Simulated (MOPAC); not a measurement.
**Frequency calculation, with input and output: C3H3F3 (part 1 of 2)**

System: C3H3F3.
Method: MNDOD, closed shell (MOPAC 23.2.5).

The geometry was optimised with MNDOD.

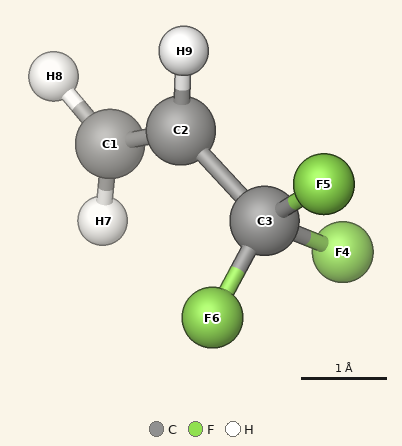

Figure 1. The structure (ball-and-stick view, seen at a tilt; atoms are numbered from 1 in the order of the input). Bond lengths as drawn: C–C 1.34 to 1.55 Å, C–F 1.36 Å and C–H 1.09 Å.

**Summary**

```json
{"quantity": "outcome", "value": "converged"}
{"quantity": "heat of formation", "value": "−138.04 kcal/mol"}
{"quantity": "basis functions", "value": "27"}
{"quantity": "zero-point energy", "value": "0.061961 hartree"}
{"quantity": "wavenumbers, lowest and highest", "value": "70 and 3425 cm⁻¹"}
{"quantity": "hardware", "value": "1 thread of Intel Xeon @ 2.50GHz (Skylake/Cascade Lake), 192 GiB of memory available, shared host"}
{"quantity": "peak memory", "value": "0.093 GiB"}
```

MOPAC's energies along a path are heats of formation.

**Input (c3h3f3.mop)**
```
mndod thermo(200,600,200) force aux(precision=9) threads=1
C3H3F3, MNDOD

C      0.068467 +1    -1.415482 +1     0.425997 +1
C     -0.401864 +1    -0.160600 +1     0.436649 +1
C      0.107734 +1     1.001746 +1    -0.457236 +1
F     -0.058721 +1     0.760816 +1    -1.784462 +1
F     -0.538337 +1     2.169706 +1    -0.207312 +1
F      1.430173 +1     1.264120 +1    -0.285174 +1
H      0.872038 +1    -1.774436 +1    -0.215874 +1
H     -0.340781 +1    -2.182645 +1     1.083955 +1
H     -1.213437 +1     0.126314 +1     1.109409 +1
```

Command:
```bash
mopac c3h3f3.mop
```

**The program's output**
```
MOPAC v23.2.5
MNDOD CALCULATION RESULTS

 *  MNDOD      - The MNDOD Hamiltonian to be used
 *  FORCE      - FORCE CALCULATION SPECIFIED
 *  THREADS=1  - MULTI-THREADING NOT USED
 *  AUX        - OUTPUT AUXILIARY INFORMATION
 *  THERMO     - THERMODYNAMIC QUANTITIES TO BE CALCULATED
mndod thermo(200,600,200) force aux(precision=9) threads=1
 C3H3F3, MNDOD

   ATOM   CHEMICAL          X               Y               Z
  NUMBER   SYMBOL      (ANGSTROMS)     (ANGSTROMS)     (ANGSTROMS)

     1       C          0.06846700  *  -1.41548200  *   0.42599700  *
     2       C         -0.40186400  *  -0.16060000  *   0.43664900  *
     3       C          0.10773400  *   1.00174600  *  -0.45723600  *
     4       F         -0.05872100  *   0.76081600  *  -1.78446200  *
     5       F         -0.53833700  *   2.16970600  *  -0.20731200  *
     6       F          1.43017300  *   1.26412000  *  -0.28517400  *
     7       H          0.87203800  *  -1.77443600  *  -0.21587400  *
     8       H         -0.34078100  *  -2.18264500  *   1.08395500  *
     9       H         -1.21343700  *   0.12631400  *   1.10940900  *

          CARTESIAN COORDINATES

    NO.       ATOM           X           Y           Z

     1         C          0.0685     -1.4155      0.4260
     2         C         -0.4019     -0.1606      0.4366
     3         C          0.1077      1.0017     -0.4572
     4         F         -0.0587      0.7608     -1.7845
     5         F         -0.5383      2.1697     -0.2073
     6         F          1.4302      1.2641     -0.2852
     7         H          0.8720     -1.7744     -0.2159
     8         H         -0.3408     -2.1826      1.0840
     9         H         -1.2134      0.1263      1.1094

           Empirical Formula: C3 H3 F3  =     9 atoms

      MOLECULAR POINT GROUP   :   Cs

      RHF CALCULATION, NO. OF DOUBLY OCCUPIED LEVELS = 18

          HEAT OF FORMATION =    -138.035040 KCALS/MOLE

          CARTESIAN COORDINATE DERIVATIVES

   NUMBER  ATOM         X            Y            Z

     1       C      0.015200     0.017339    -0.063311
     2       C     -0.003257    -0.033016    -0.041698
     3       C     -0.021731     0.032978     0.029880
     4       F      0.006503    -0.007834     0.001970
     5       F      0.003806    -0.019189    -0.000228
     6       F     -0.013722     0.029550    -0.020385
     7       H      0.006051    -0.011582     0.026599
     8       H      0.000530     0.014988     0.025250
     9       H      0.006620    -0.023235     0.041924

 DIPOLE           X         Y         Z       TOTAL
 POINT-CHG.    -2.402    -2.252    -0.000     3.293
 HYBRID         0.011    -0.044     0.000     0.045
 SUM           -2.391    -2.296     0.000     3.315

          GRADIENT NORM =   0.12602

          MOLECULAR WEIGHT =   96.05

          ROTATIONAL CONSTANTS IN CM(-1)

          A =    0.17945782   B =    0.09239041   C =    0.09026094

           PRINCIPAL MOMENTS OF INERTIA IN UNITS OF 10**(-40)*GRAM-CM**2

          A =      155.9920   B =      302.9967   C =      310.1451

          ORIENTATION OF MOLECULE IN FORCE CALCULATION

    NO.       ATOM         X         Y         Z

     1          C      -1.9696   -1.1500   -0.0002
     2          C      -0.6294   -1.1500   -0.0002
     3          C       0.2730    0.1131   -0.0002
     4          F       0.0953    0.8905    1.1004
     5          F       1.5954   -0.1944   -0.0289
     6          F       0.0559    0.9214   -1.0711
     7          H      -2.5928   -0.2566   -0.0008
     8          H      -2.5391   -2.0799    0.0010
     9          H      -0.0706   -2.0888    0.0017

    FIRST DERIVATIVES WILL BE USED IN THE CALCULATION OF SECOND DERIVATIVES

          ESTIMATED TIME TO COMPLETE CALCULATION =        0.42 SECONDS

    FOR POINT-GROUP Cs   THERE ARE   2 UNIQUE SYMMETRY FUNCTIONS.

 STEP:   1 TIME =     0.00 SECS, INTEGRAL =      0.00 TIME LEFT: 172799.99
 STEP:   2 TIME =     0.00 SECS, INTEGRAL =      0.01 TIME LEFT: 172799.98
 STEP:   3 TIME =     0.00 SECS, INTEGRAL =      0.01 TIME LEFT: 172799.98
 STEP:   4 TIME =     0.01 SECS, INTEGRAL =      0.02 TIME LEFT: 172799.97
 STEP:   5 TIME =     0.00 SECS, INTEGRAL =      0.02 TIME LEFT: 172799.97
 STEP:   6 TIME =     0.00 SECS, INTEGRAL =      0.03 TIME LEFT: 172799.96
 STEP:   7 TIME =     0.01 SECS, INTEGRAL =      0.04 TIME LEFT: 172799.96
 STEP:   8 TIME =     0.00 SECS, INTEGRAL =      0.04 TIME LEFT: 172799.95
 STEP:   9 TIME =     0.00 SECS, INTEGRAL =      0.04 TIME LEFT: 172799.95
 STEP:  10 TIME =     0.00 SECS, INTEGRAL =      0.05 TIME LEFT: 172799.95
 STEP:  11 TIME =     0.00 SECS, INTEGRAL =      0.05 TIME LEFT: 172799.94
 STEP:  12 TIME =     0.00 SECS, INTEGRAL =      0.05 TIME LEFT: 172799.94
 STEP:  13 TIME =     0.00 SECS, INTEGRAL =      0.06 TIME LEFT: 172799.93
 STEP:  14 TIME =     0.00 SECS, INTEGRAL =      0.06 TIME LEFT: 172799.93
 STEP:  15 TIME =     0.00 SECS, INTEGRAL =      0.07 TIME LEFT: 172799.93
 STEP:  16                       INTEGRAL =      0.07 TIME LEFT: 172799.93
 STEP:  17                       INTEGRAL =      0.07 TIME LEFT: 172799.93
 STEP:  18                       INTEGRAL =      0.07 TIME LEFT: 172799.93
 STEP:  19 TIME =     0.00 SECS, INTEGRAL =      0.07 TIME LEFT: 172799.93
 STEP:  20 TIME =     0.00 SECS, INTEGRAL =      0.07 TIME LEFT: 172799.92
 STEP:  21 TIME =     0.00 SECS, INTEGRAL =      0.07 TIME LEFT: 172799.92
 STEP:  22 TIME =     0.00 SECS, INTEGRAL =      0.07 TIME LEFT: 172799.92
 STEP:  23 TIME =     0.00 SECS, INTEGRAL =      0.08 TIME LEFT: 172799.91
 STEP:  24 TIME =     0.00 SECS, INTEGRAL =      0.08 TIME LEFT: 172799.91
 STEP:  25 TIME =     0.00 SECS, INTEGRAL =      0.09 TIME LEFT: 172799.91
 STEP:  26 TIME =     0.00 SECS, INTEGRAL =      0.09 TIME LEFT: 172799.90
 STEP:  27 TIME =     0.00 SECS, INTEGRAL =      0.09 TIME LEFT: 172799.90

(To convert to Hartree/Bohr^2, multiply by (10^(-21) x N x a0^2)/(4.184 x 627.51) =  0.0642)

           FORCE MATRIX IN MILLIDYNES/ANGSTROM

                  C  1       C  2       C  3       F  4       F  5       F  6
 ------------------------------------------------------------------------------
     C    1  18.153117
     C    2   9.840984  17.926468
     C    3   0.741846   3.649852  21.187111
     F    4   0.063821   0.990973   8.165601  10.941943
     F    5   0.089216   1.019699   8.248621   1.900294  11.049707
     F    6   0.065026   0.987479   8.166229   1.881378   1.901378  10.941943
     H    7   5.822140   0.664304   0.068415   0.021338   0.006104   0.021898
     H    8   5.785955   0.680500   0.147904   0.025080   0.017036   0.024655
     H    9   0.708728   5.714389   0.597498   0.055629   0.073143   0.056307

                  H  7       H  8       H  9
 ------------------------------------------
     H    7   6.502747
     H    8   0.568947   6.489030
     H    9   0.142528   0.068404   6.457606

          HEAT OF FORMATION =    -138.035040 KCALS/MOLE

          ZERO POINT ENERGY      38.881 KCAL/MOL

           NORMAL COORDINATE ANALYSIS (Total motion = 1 Angstrom)

   Root No.       1         2         3         4         5         6         7         8

                 1 A"      1 A'      2 A"      2 A'      3 A"      3 A'      4 A'      4 A"

                  70.4     272.0     346.0     449.0     530.8     596.0     663.6     682.9

   x  C    1    0.0001    0.0170   -0.0005   -0.1036   -0.0001    0.0864   -0.0052   -0.0001
   y  C    1   -0.0002    0.1262    0.0008   -0.0572    0.0002    0.0279    0.0104    0.0003
   z  C    1    0.1014    0.0009   -0.0372    0.0006    0.0156   -0.0000    0.0008    0.0029
   x  C    2    0.0004    0.0196   -0.0005   -0.0949   -0.0000    0.0686   -0.0053   -0.0000
   y  C    2   -0.0004   -0.0311    0.0002    0.0555   -0.0000    0.0750    0.1292    0.0001
   z  C    2   -0.0825    0.0009   -0.0474    0.0004   -0.0542   -0.0006   -0.0002   -0.0848
   x  C    3   -0.0000    0.0225   -0.0000    0.0029    0.0001   -0.0467    0.0798    0.0001
   y  C    3    0.0000   -0.0361   -0.0000    0.0047   -0.0001    0.0936    0.0195    0.0001
   z  C    3   -0.0193    0.0000    0.0363   -0.0001   -0.0614   -0.0003   -0.0001    0.0440
   x  F    4   -0.0446   -0.0411    0.0636    0.0532    0.0657    0.0051   -0.0613   -0.0117
   y  F    4   -0.0131   -0.0655    0.0557   -0.0472   -0.0391   -0.0465   -0.0170    0.0432
   z  F    4   -0.0175    0.0107    0.0062    0.0449   -0.0258    0.1216   -0.0052    0.0281
   x  F    5    0.0000    0.0461   -0.0001    0.0324   -0.0001   -0.0943    0.0815    0.0001
   y  F    5    0.0004    0.0765   -0.0007    0.1050    0.0001   -0.0381   -0.0610   -0.0004
   z  F    5    0.0322   -0.0004    0.0347   -0.0001    0.1058   -0.0009   -0.0008   -0.0334
   x  F    6    0.0442   -0.0417   -0.0626    0.0535   -0.0655    0.0045   -0.0627    0.0118
   y  F    6    0.0130   -0.0670   -0.0557   -0.0486    0.0389   -0.0454   -0.0161   -0.0431
   z  F    6   -0.0175   -0.0116    0.0063   -0.0455   -0.0264   -0.1200    0.0055    0.0284
   x  H    7   -0.0003    0.1315   -0.0005   -0.2126    0.0002    0.0536   -0.1823    0.0000
   y  H    7    0.0002    0.2078    0.0016   -0.1359   -0.0004    0.0047   -0.1192   -0.0005
   z  H    7    0.3185    0.0006    0.1802    0.0001   -0.2100    0.0014    0.0023   -0.2583
   x  H    8    0.0004   -0.1077   -0.0006    0.0106   -0.0005    0.1304    0.1852   -0.0004
   y  H    8   -0.0005    0.2041    0.0004   -0.1304    0.0009    0.0018   -0.1125    0.0011
   z  H    8    0.0427    0.0011   -0.2457    0.0015    0.3147   -0.0008    0.0004    0.3720
   x  H    9    0.0008   -0.0370   -0.0007   -0.0875   -0.0002    0.1201   -0.0284   -0.0002
   y  H    9   -0.0008   -0.0589   -0.0006    0.0555    0.0003    0.1031    0.1081   -0.0001
   z  H    9   -0.3044    0.0012   -0.2495    0.0010    0.0770   -0.0018   -0.0009   -0.0986

   Root No.       9        10        11        12        13        14        15        16

                 5 A'      5 A"      6 A'      6 A"      7 A'      8 A'      9 A'      7 A"

                 942.1     988.4    1111.8    1138.4    1337.0    1449.4    1486.8    1555.2

   x  C    1    0.0462   -0.0001    0.0072    0.0001   -0.0362   -0.0104   -0.0379    0.0003
   y  C    1    0.0602    0.0001   -0.0593   -0.0003    0.0413    0.0014    0.0021   -0.0006
   z  C    1   -0.0006    0.0058    0.0000   -0.1004   -0.0001    0.0002   -0.0004    0.0067
   x  C    2    0.0250    0.0001   -0.0017   -0.0000   -0.0078   -0.0380   -0.0272    0.0004
   y  C    2    0.0585   -0.0002    0.0886    0.0001   -0.0526    0.0061   -0.0418   -0.0003
   z  C    2    0.0004   -0.0998    0.0001    0.0411    0.0002   -0.0002    0.0004   -0.0393
   x  C    3   -0.0466    0.0000   -0.0090   -0.0000   -0.0174   -0.0513    0.0911   -0.0005
   y  C    3   -0.0651    0.0000   -0.0044    0.0000    0.0217   -0.0575    0.1250    0.0013
   z  C    3    0.0002    0.0008    0.0000    0.0005   -0.0001    0.0001   -0.0002    0.4645
   x  F    4    0.0200   -0.0008    0.0037   -0.0002    0.0019   -0.0018    0.0027    0.0199
   y  F    4   -0.0264    0.0135   -0.0211   -0.0025   -0.0070    0.0152   -0.0283   -0.0916
   z  F    4   -0.0578    0.0110   -0.0315   -0.0018   -0.0090    0.0187   -0.0346   -0.1335
   x  F    5   -0.0622    0.0000   -0.0140    0.0000    0.0132    0.0326   -0.0459    0.0000
   y  F    5    0.0315   -0.0001    0.0062    0.0000   -0.0054   -0.0042    0.0059    0.0005
   z  F    5    0.0014   -0.0034    0.0006    0.0005    0.0001   -0.0005    0.0008   -0.0123
   x  F    6    0.0216    0.0008    0.0043    0.0001    0.0019   -0.0024    0.0037   -0.0202
   y  F    6   -0.0281   -0.0135   -0.0220    0.0025   -0.0071    0.0158   -0.0293    0.0909
   z  F    6    0.0564    0.0110    0.0308   -0.0019    0.0089   -0.0182    0.0339   -0.1340
   x  H    7   -0.1793   -0.0003    0.2482   -0.0005   -0.1670    0.2911    0.2139    0.0001
   y  H    7   -0.1098    0.0008    0.1262    0.0010   -0.0528    0.2020    0.1655   -0.0008
   z  H    7   -0.0018    0.2533   -0.0008    0.4019   -0.0001    0.0005   -0.0013   -0.0120
   x  H    8    0.3092   -0.0001   -0.2312   -0.0005    0.0188    0.2980    0.2518    0.0006
   y  H    8   -0.1124    0.0000    0.1055    0.0010   -0.0002   -0.1777   -0.1715   -0.0007
   z  H    8    0.0005   -0.0473   -0.0005    0.4046    0.0001    0.0009    0.0006    0.0400
   x  H    9   -0.0343   -0.0008    0.1385    0.0001    0.5599    0.0635   -0.0302    0.0005
   y  H    9    0.0167    0.0014    0.1677   -0.0001    0.2950    0.0657   -0.0350    0.0002
   z  H    9    0.0020    0.5546    0.0007   -0.0448    0.0001   -0.0007    0.0011    0.0987

   Root No.      17        18        19        20        21

                10 A'     11 A'     12 A'     13 A'     14 A'

                1574.4    1799.7    3381.0    3400.5    3424.8

   x  C    1   -0.0424   -0.2284   -0.0013   -0.0030    0.0419
   y  C    1   -0.0034   -0.0034    0.0338   -0.0384   -0.0042
   z  C    1   -0.0006   -0.0002   -0.0001    0.0001    0.0001
   x  C    2    0.0073    0.2593    0.0188    0.0159    0.0006
   y  C    2    0.0153    0.0352   -0.0266   -0.0258   -0.0034
   z  C    2   -0.0005    0.0002    0.0001    0.0001   -0.0000
   x  C    3    0.2660   -0.0430   -0.0004    0.0002   -0.0000
   y  C    3   -0.2050   -0.0096   -0.0013   -0.0009   -0.0000
   z  C    3    0.0009   -0.0000    0.0000    0.0000   -0.0000
   x  F    4   -0.0149    0.0019    0.0000    0.0001    0.0000
   y  F    4    0.0414   -0.0016    0.0001    0.0001   -0.0000
   z  F    4    0.0497   -0.0009    0.0001    0.0001    0.0000
   x  F    5   -0.1295    0.0043   -0.0002   -0.0002   -0.0000
   y  F    5    0.0310   -0.0047   -0.0001   -0.0001   -0.0000
   z  F    5   -0.0002   -0.0001    0.0000   -0.0000   -0.0000
   x  F    6   -0.0146    0.0018    0.0000    0.0000    0.0000
   y  F    6    0.0419   -0.0015    0.0001    0.0001    0.0000
   z  F    6   -0.0493    0.0010   -0.0001   -0.0001   -0.0000
   x  H    7    0.0136    0.0027    0.1539   -0.1454   -0.2739
   y  H    7    0.0367    0.1677   -0.2071    0.1874    0.4085
   z  H    7   -0.0004   -0.0003    0.0007   -0.0007   -0.0014
   x  H    8    0.0024    0.0072   -0.1439    0.1800   -0.2072
   y  H    8   -0.0304   -0.1458   -0.2177    0.2744   -0.3585
   z  H    8   -0.0008    0.0004    0.0004   -0.0005    0.0007
   x  H    9    0.2301   -0.0168   -0.2123   -0.1897   -0.0257
   y  H    9    0.1399   -0.1396    0.3542    0.3112    0.0412
   z  H    9   -0.0008    0.0003   -0.0011   -0.0010   -0.0002

           MASS-WEIGHTED COORDINATE ANALYSIS (NORMAL COORDINATES)

   Root No.       1         2         3         4         5         6         7         8

                 1 A"      1 A'      2 A"      2 A'      3 A"      3 A'      4 A'      4 A"

                  70.4     272.0     346.0     449.0     530.8     596.0     663.6     682.9

   x  C    1    0.0006    0.0685   -0.0026   -0.3768   -0.0004    0.2697   -0.0210   -0.0007
   y  C    1   -0.0009    0.5083    0.0037   -0.2079    0.0008    0.0870    0.0416    0.0016
   z  C    1    0.4874    0.0035   -0.1806    0.0022    0.0649   -0.0000    0.0031    0.0152
   x  C    2    0.0017    0.0791   -0.0026   -0.3451   -0.0001    0.2143   -0.0212   -0.0002
   y  C    2   -0.0017   -0.1253    0.0010    0.2020   -0.0001    0.2341    0.5187    0.0004
   z  C    2   -0.3965    0.0037   -0.2303    0.0014   -0.2255   -0.0020   -0.0006   -0.4363
   x  C    3   -0.0000    0.0907   -0.0000    0.0105    0.0004   -0.1458    0.3203    0.0003
   y  C    3    0.0001   -0.1453   -0.0001    0.0171   -0.0005    0.2922    0.0784    0.0006
   z  C    3   -0.0926    0.0000    0.1764   -0.0002   -0.2556   -0.0009   -0.0006    0.2266
   x  F    4   -0.2696   -0.2082    0.3881    0.2432    0.3440    0.0201   -0.3094   -0.0759
   y  F    4   -0.0791   -0.3320    0.3403   -0.2158   -0.2044   -0.1824   -0.0859    0.2795
   z  F    4   -0.1059    0.0544    0.0378    0.2055   -0.1352    0.4776   -0.0261    0.1820
   x  F    5    0.0000    0.2334   -0.0009    0.1482   -0.0007   -0.3702    0.4113    0.0006
   y  F    5    0.0026    0.3874   -0.0040    0.4802    0.0006   -0.1496   -0.3078   -0.0026
   z  F    5    0.1946   -0.0020    0.2119   -0.0006    0.5536   -0.0037   -0.0039   -0.2160
   x  F    6    0.2674   -0.2112   -0.3825    0.2444   -0.3431    0.0178   -0.3163    0.0761
   y  F    6    0.0788   -0.3393   -0.3404   -0.2221    0.2034   -0.1784   -0.0810   -0.2791
   z  F    6   -0.1056   -0.0588    0.0388   -0.2082   -0.1379   -0.4713    0.0280    0.1836
   x  H    7   -0.0005    0.1535   -0.0007   -0.2239    0.0002    0.0485   -0.2120    0.0001
   y  H    7    0.0003    0.2424    0.0022   -0.1432   -0.0005    0.0042   -0.1386   -0.0007
   z  H    7    0.4434    0.0007    0.2535    0.0001   -0.2532    0.0012    0.0026   -0.3849
   x  H    8    0.0006   -0.1256   -0.0009    0.0112   -0.0005    0.1180    0.2154   -0.0007
   y  H    8   -0.0006    0.2382    0.0006   -0.1374    0.0011    0.0016   -0.1308    0.0017
   z  H    8    0.0594    0.0012   -0.3455    0.0016    0.3794   -0.0008    0.0004    0.5543
   x  H    9    0.0012   -0.0432   -0.0010   -0.0921   -0.0003    0.1086   -0.0330   -0.0003
   y  H    9   -0.0011   -0.0687   -0.0008    0.0585    0.0003    0.0933    0.1257   -0.0001
   z  H    9   -0.4238    0.0014   -0.3509    0.0010    0.0929   -0.0016   -0.0010   -0.1469

   Root No.       9        10        11        12        13        14        15        16

                 5 A'      5 A"      6 A'      6 A"      7 A'      8 A'      9 A'      7 A"

                 942.1     988.4    1111.8    1138.4    1337.0    1449.4    1486.8    1555.2
```

Timing: the MOPAC run behind this (9 atoms in its input) took 0.18 s (wall time) on one thread of Intel Xeon Platinum 8259CL (Skylake/Cascade Lake). The machine was shared with other jobs.
